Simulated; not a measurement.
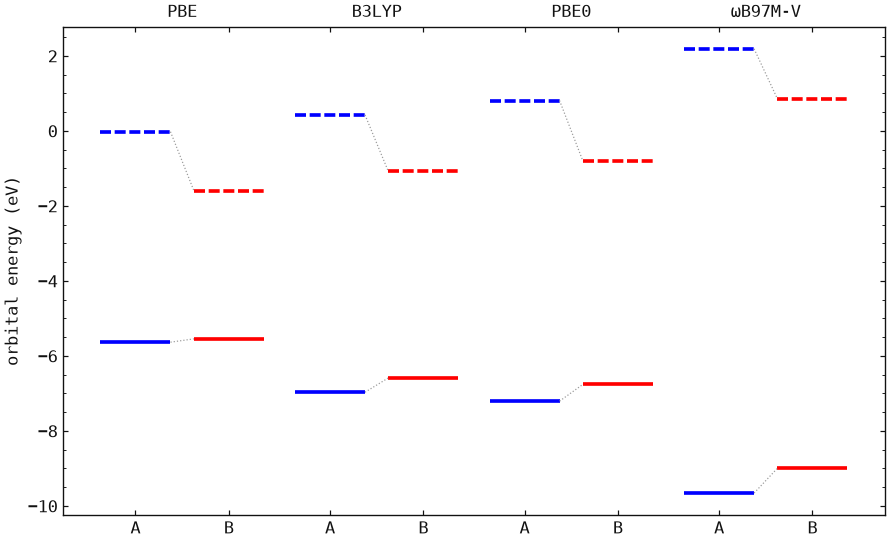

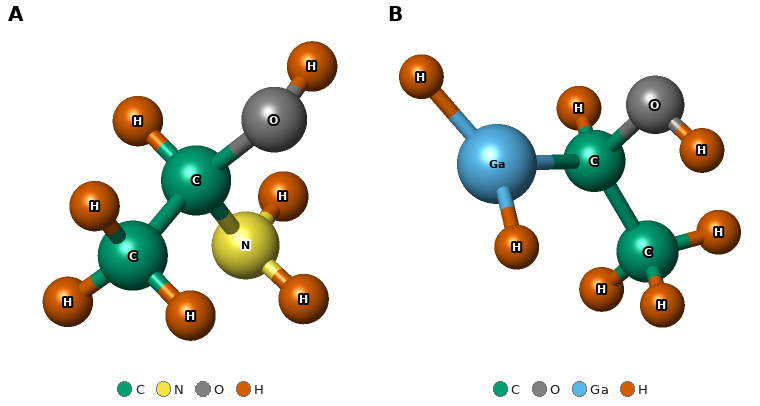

One change: A, C₂H₇NO (SMILES C[C@H](N)O), becomes B, C₂H₇GaO (SMILES C[C@H](O)[GaH2]). NH₂ on C is replaced by GaH₂. HOMO (solid) and LUMO (dashed) computed in def2-TZVPP at PBE0-D4/def2-TZVP geometries, both minima by their frequencies, gas phase. Empty levels above zero depend strongly on the basis.

What does the change do to HOMO and LUMO?

Answer. PBE: the HOMO rises by 0.09 eV, the LUMO falls by 1.57 eV, and the separation goes from 5.61 to 3.96 eV. B3LYP: the HOMO rises by 0.38 eV, the LUMO falls by 1.51 eV, and the separation goes from 7.39 to 5.50 eV. PBE0: the HOMO rises by 0.45 eV, the LUMO falls by 1.61 eV, and the separation goes from 8.02 to 5.96 eV. ωB97M-V: the HOMO rises by 0.66 eV, the LUMO falls by 1.33 eV, and the separation goes from 11.85 to 9.85 eV.

Do the functionals agree on the effect?

Answer. They agree on the direction for both levels; the HOMO shift lies between 0.09 and 0.66 eV and the LUMO shift between −1.61 and −1.33 eV, while the separations themselves differ by up to 6.2 eV between functionals.
